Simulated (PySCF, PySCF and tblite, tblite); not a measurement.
# C7H8O: conformers and averaged spectra, part 2 of 2

PySCF and tblite. Atoms count from 0. The steps go on from the part before.

## (6) Couplings, conformer 2: B3LYP/6-31G*+pcJ-1

The job: settings as JSON, then the geometry in Å.

```
{"job": {"xc": "B3LYP", "basis": {"default": "6-31G*", "H": "pcJ-1"}, "nuclei": ["H", "F", "P", "Si", "B"], "kind": "j"}, "charge": 0, "multiplicity": 1}
O      3.179227     0.978068    -0.081160
C      2.416065     0.078327     0.182836
C      0.962501     0.158087     0.127121
C      0.349554     1.310731    -0.214549
C     -1.085934     1.402372    -0.265823
C     -1.827938     0.290948    -0.269486
C     -1.187859    -1.062891    -0.242511
C      0.134093    -1.034077     0.524787
H      2.801481    -0.913795     0.496360
H      0.945558     2.178516    -0.456494
H     -1.535992     2.381175    -0.332769
H     -2.903351     0.333088    -0.358599
H     -1.862622    -1.794801     0.203837
H     -1.010911    -1.373714    -1.279955
H      0.687468    -1.959204     0.354821
H     -0.068936    -0.963888     1.600174
```

The log of the run:

```text
coarse grid: 13648 points
cycle   1  E = -346.6587256051  dE =  1.303e+00  |g| = 8.431e-01  |ddm| = 3.790e+00
cycle   2  E = -346.0737133598  dE =  5.850e-01  |g| = 1.847e+00  |ddm| = 3.107e+00
cycle   3  E = -346.8028362601  dE = -7.291e-01  |g| = 2.206e-01  |ddm| = 2.489e+00
cycle   4  E = -346.8136242843  dE = -1.079e-02  |g| = 9.657e-02  |ddm| = 3.443e-01
cycle   5  E = -346.8158685555  dE = -2.244e-03  |g| = 2.199e-02  |ddm| = 1.201e-01
cycle   6  E = -346.8159641853  dE = -9.563e-05  |g| = 1.083e-02  |ddm| = 3.069e-02
cycle   7  E = -346.8159943599  dE = -3.017e-05  |g| = 3.060e-03  |ddm| = 1.201e-02
cycle   8  E = -346.8159964623  dE = -2.102e-06  |g| = 9.009e-04  |ddm| = 3.749e-03
final grid: 132640 points
cycle   9  E = -346.7510439377  dE = -3.400e-05  |g| = 7.372e-03  |ddm| = 2.694e-02
cycle  10  E = -346.7510222910  dE =  2.165e-05  |g| = 1.219e-02  |ddm| = 1.858e-02
cycle  11  E = -346.7510566255  dE = -3.433e-05  |g| = 2.784e-03  |ddm| = 1.378e-02
cycle  12  E = -346.7510582439  dE = -1.618e-06  |g| = 3.033e-04  |ddm| = 2.868e-03
cycle  13  E = -346.7510582593  dE = -1.536e-08  |g| = 1.590e-04  |ddm| = 4.447e-04
cycle  14  E = -346.7510582649  dE = -5.633e-09  |g| = 6.362e-05  |ddm| = 2.063e-04
cycle  15  E = -346.7510582659  dE = -1.032e-09  |g| = 1.577e-05  |ddm| = 7.574e-05
cycle  16  E = -346.7510582660  dE = -6.082e-11  |g| = 2.265e-06  |ddm| = 1.534e-05
converged SCF energy = -346.7510582660

Indirect spin-spin couplings (Hz)
  i      j    bonds     total        FC       PSO       DSO        SD
  8 H    9 H    4     -0.625     0.019     1.194    -1.838         -
  8 H   10 H    5      0.302     0.737     0.893    -1.328         -
  8 H   11 H    6     -0.338     0.010     0.768    -1.116         -
  8 H   12 H    5     -0.268    -0.087     0.584    -0.765         -
  8 H   13 H    5     -0.177    -0.103     0.283    -0.357         -
  8 H   14 H    4      0.501    -0.204    -1.326     2.031         -
  9 H   10 H    3      7.022     7.003     0.247    -0.228         -
  9 H   11 H    4     -0.357     0.279     1.157    -1.793         -
  9 H   12 H    5     -0.418     0.187     1.171    -1.776         -
  9 H   13 H    5      1.787     2.208     0.719    -1.139         -
  9 H   14 H    4     -1.143    -0.525     1.195    -1.812         -
  9 H   15 H    4     -5.161    -4.602     0.984    -1.543         -
 10 H   11 H    3     10.772    11.187     0.169    -0.584         -
 10 H   12 H    4     -1.632    -1.031     1.166    -1.767         -
 10 H   13 H    4     -5.009    -4.434     1.015    -1.590         -
 10 H   14 H    5     -0.417     0.194     1.183    -1.793         -
 10 H   15 H    5      1.040     1.467     0.747    -1.175         -
 11 H   12 H    3      7.715     7.625     0.178    -0.087         -
 11 H   13 H    3      3.918     4.264     0.920    -1.266         -
 11 H   15 H    4     -3.081    -2.730     0.735    -1.085         -
 12 H   13 H    2    -19.229   -18.970     1.840    -2.100         -
 12 H   14 H    3      1.254     1.393     0.440    -0.579         -
 12 H   15 H    3      9.974     9.873     0.036     0.065         -
 13 H   14 H    3     10.181    10.066     0.015     0.100         -
 13 H   15 H    3     25.540    26.336     1.829    -2.625         -
 14 H   15 H    2    -17.373   -17.173     1.741    -1.941         -
```

Run time: 43 s. Hardware: 1 thread of Arm Neoverse N1, shared host; peak memory 0.84 GiB.

Key values: HOMO -6.21 eV, LUMO -2.01 eV; dipole 3.66 D.

## (7) Averages: properties at PBE0/pcSseg-1

The job: settings as JSON, then the geometry in Å.

```
{"job": {"study": "conf", "smiles": "O=CC1=CC=CCC1", "search": {"seed": 8207, "n_embed": 60, "ff_keep": 14, "window": 3.0, "nmax": 10, "temps": [180, 230, 298.15, 330, 400], "t_ref": 298.15, "order": 0.001}, "level": {"nmr": {"xc": "PBE0", "basis": "pcSseg-1"}, "j": {"xc": "B3LYP", "basis": {"default": "6-31G*", "H": "pcJ-1"}, "nuclei": ["H", "F", "P", "Si", "B"]}}, "kind": "conf"}, "charge": 0, "multiplicity": 1}
O     -3.135569     0.671234    -0.091857
C     -2.071869     1.245605    -0.112988
C     -0.770805     0.612046     0.033851
C      0.370846     1.327698    -0.007867
C      1.650901     0.682866     0.137475
C      1.752331    -0.644927     0.022064
C      0.553012    -1.489140    -0.278333
C     -0.717228    -0.867844     0.299269
H     -2.021776     2.344054    -0.257981
H      0.346954     2.398129    -0.156956
H      2.519570     1.301081     0.307223
H      2.711120    -1.139218     0.077798
H      0.467417    -1.577023    -1.368768
H      0.688178    -2.497224     0.115916
H     -0.742759    -1.017008     1.384884
H     -1.607922    -1.341386    -0.115138
```

The log of the run:

```text
conformer  sym    E(xTB)   E(DFT)   G(298.15 K)  weight  dipole/D
    1     C1      0.000    0.000    0.000   0.9926    3.649
    2     C1      0.735    2.998    2.905   0.0074    3.860

mean shielding (ppm) by class
class atoms           180 K      230 K   298.15 K      330 K      400 K
  0 O  0           -334.912   -334.907   -334.888   -334.873   -334.825
  1 C  1             -8.613     -8.613     -8.611      -8.61     -8.605
  2 C  2             43.963     43.973     44.011     44.042     44.139
  3 C  3             38.362     38.373      38.42     38.457     38.575
  4 C  4             54.987     54.986     54.981     54.976     54.963
  5 C  5             39.265     39.269     39.286     39.299     39.341
  6 C  6            160.094    160.094    160.092     160.09    160.085
  7 C  7            166.426     166.42    166.395    166.375    166.311
  8 H  8             21.892     21.892     21.892     21.892     21.891
  9 H  9             24.927     24.926     24.922     24.919     24.909
 10 H  10            25.156     25.156     25.155     25.155     25.154
 11 H  11            25.039     25.039      25.04     25.041     25.044
 12 H  12,13         29.386     29.386     29.385     29.385     29.383
 13 H  14,15         29.196     29.196     29.197     29.197     29.198
```

The search (ETKDG and KDG, MMFF94s, GFN2-xTB) embedded 60 structures, kept 2 distinct ones after the force field and 2 after xTB; 2 were carried on (window 3.0 kcal/mol at the search's own energies). Energies: PBE0/pcSseg-1 with D3(BJ).

Conformer by conformer (298 K):

```tsv
no.	group	mirror pair	ΔE xTB	ΔE DFT	ΔG	weight (%)	μ (D)	O0–C1–C2–C7 (°)	A, B, C (GHz)
1	C1	yes	0.00	0.00	0.00	99.3	3.65	-3	4.72, 1.53, 1.19
2	C1	yes	0.73	3.00	2.90	0.7	3.86	-178	4.71, 1.51, 1.18
```

Energies in kcal/mol. ΔG holds xTB vibrations and rotation, symmetry numbers and mirror pairs.

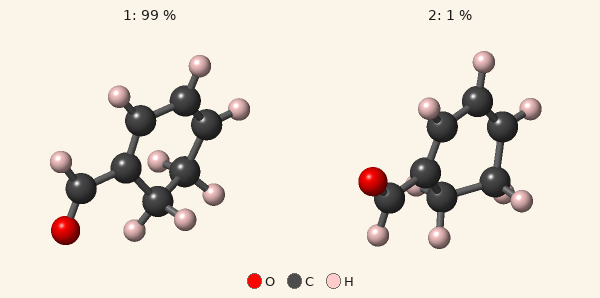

The conformers with their weights.

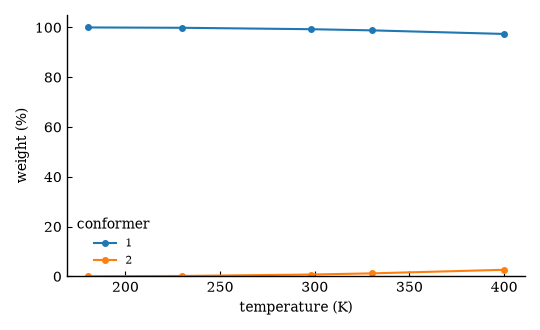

Weights against temperature.

Other ways of weighting, at the same temperature:

```tsv
scheme	1	2	mean μ (D)
DFT free energy	99	1	3.65
DFT energy, symmetry counted	99	1	3.65
DFT energy alone	99	1	3.65
xTB energy, symmetry counted	78	22	3.70
xTB free energy	75	25	3.70
lowest conformer only	100	0	3.65
equal weights	50	50	3.75
conformers found from three starts alone	0	100	3.86
```

Shifts against references run at the same level (¹³C TMS 186.9, ¹H TMS 31.72, ¹⁷O H2O 336.1 ppm of shielding), by class of atoms, at 298 K:

```tsv
atoms	environment	no. 1	no. 2	average
C1	aldehyde carbonyl carbon	195.5	195.2	195.5
C3	β carbon of a C=C–C=O unit	148.6	140.4	148.5
C5	alkene CH	147.7	144.8	147.6
C2	α carbon of a C=C–C=O unit	143.0	136.3	142.9
C4	alkene CH	131.9	132.9	131.9
C6	allylic sp3 CH2	26.8	27.2	26.8
C7	allylic sp3 CH2	20.5	24.9	20.5
H8	hydrogen on an aldehyde carbonyl carbon	9.82	9.84	9.82
H9	hydrogen on a β carbon of a C=C–C=O unit	6.79	7.47	6.79
H11	hydrogen on an alkene CH	6.68	6.50	6.68
H10	hydrogen on an alkene CH	6.56	6.62	6.56
H14, H15	hydrogen on an allylic sp3 CH2	2.52	2.46	2.52
H12, H13	hydrogen on an allylic sp3 CH2	2.33	2.43	2.33
O0	aldehyde oxygen	671.0	667.7	671.0
```

Couplings (Hz, B3LYP/6-31G*+pcJ-1; one pair named for each class), from conformers that hold 100 % of the weight:

```tsv
pair	bonds	no. 1	no. 2	average
H12–H13	2	-19.6	-19.2	-19.6
H14–H15	2	-18.2	-17.4	-18.2
H12–H14	3	12.7	13.4	12.7
H10–H11	3	10.8	10.8	10.8
H12–H15	3	10.3	10.1	10.3
H9–H10	3	6.8	7.0	6.8
H11–H12	3	5.7	5.8	5.7
H10–H12	4	-3.3	-3.3	-3.3
H9–H14	4	-2.7	-3.1	-2.7
H11–H14	4	-1.2	-1.5	-1.2
H8–H14	4	-0.8	0.2	-0.8
H8–H9	4	0.5	-0.6	0.5
```

Effective distances for nuclear Overhauser effects, ⟨r⁻⁶⟩^(−1/6) over all pairs of two classes (Å): H8···H9 2.37; H10···H11 2.46; H9···H10 2.48; H11···H12 2.55; H12···H14 2.55; H8···H14 3.78; H11···H14 3.93.

## (8) Summary of results

The summary covers parts 1 to 2.

| quantity | value |
| --- | --- |
| conformers | 2; the first in weight is no. 1 (C1), 99 % at 298 K |
| root-mean-square dipole | 3.65 D |
| averaged ¹³C shifts (PBE0/pcSseg-1) | 195.5, 148.5, 147.6, 142.9, 131.9, 26.8, 20.5 ppm |
| averaged ¹H shifts (PBE0/pcSseg-1) | 9.82, 6.79, 6.68, 6.56, 2.52, 2.33 ppm |

**Reading.** At 298 K conformer 1 holds 99 % of the ensemble (100 % at 180 K, 97 % at 400 K).
